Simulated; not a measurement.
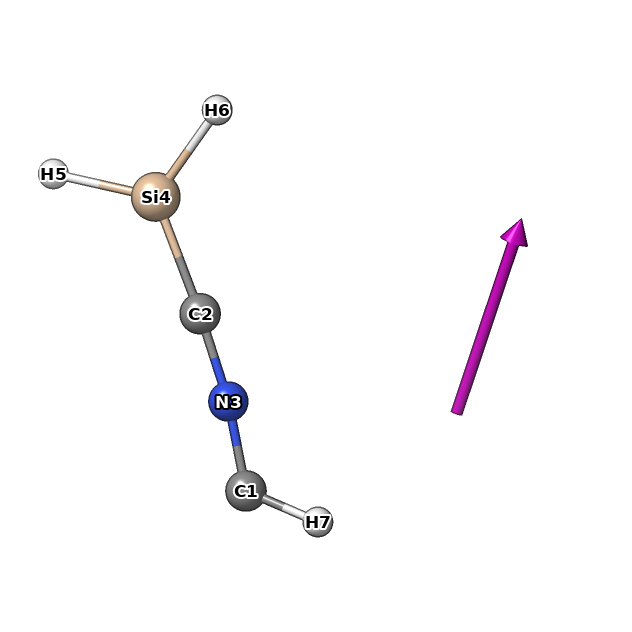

The arrow beside the molecule shows the direction of the dipole moment, from the negative to the positive end (its length means nothing). Computed geometry: PBE-D4/def2-SVP optimisation. No frequency run is at hand to confirm it as a minimum. Properties computed with RKS PBE-D4/def2-SVP.

**How large is the dipole moment?**

1.75 D; it points from the side of C1, H7 to the side of H6 (the outermost atoms at the two ends).

Timing: the run behind this (7 atoms in its input) needed 12 s of wall time on 2 threads of Arm Neoverse V2. The host was shared, and the program was a development build.
